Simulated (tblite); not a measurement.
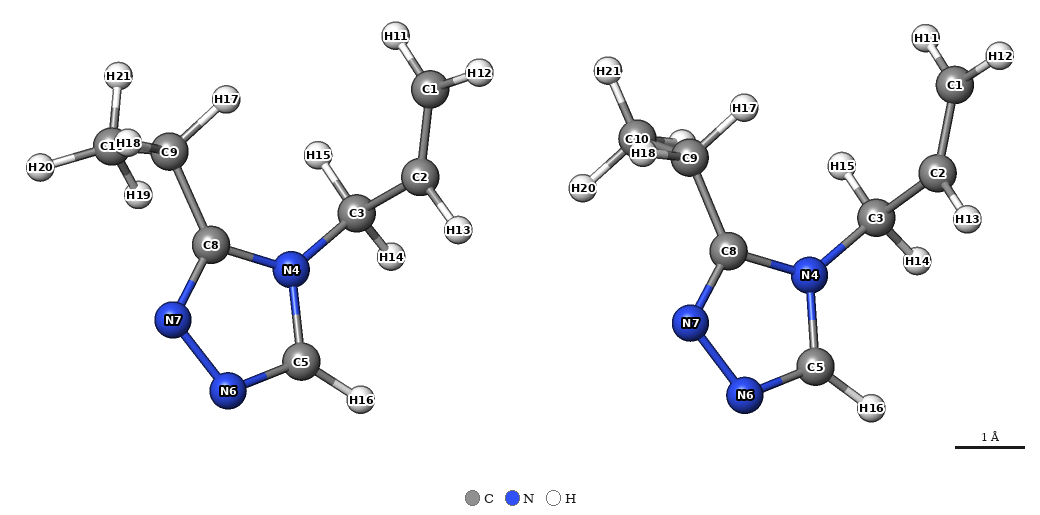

Two geometries of C7H11N3, drawn at one scale. One is the start of a relaxation, the other its converged end. The picture is a ball-and-stick view, seen face on.

All numbers below come from GFN2-xTB geometry optimisation, gas phase in tblite 0.8.0. 

**Which geometry has the lower energy?**

The right one is the relaxed one. After 108 geometry steps the energy has fallen by 0.535 eV. The atom that moves furthest after the best rigid fit is H19 (0.83 Å). Largest moves by element: H 0.83 Å, C 0.19 Å, N 0.09 Å. Near-neighbour distances that change, for instance: N7–C8 1.362 → 1.302 Å, C5–N6 1.349 → 1.296 Å, C9–H17 1.130 → 1.092 Å, C1–H12 1.111 → 1.076 Å. Among the angles between lasting bonds that change: C2–C1–H12 114.8° → 121.8°, C2–C3–N4 104.2° → 111.2°, C8–C9–C10 105.5° → 111.2°. Groups turn about C9–C10 by about 35°. Cost: 0.87 s on 1 thread of Arm Neoverse V1 (shared host).
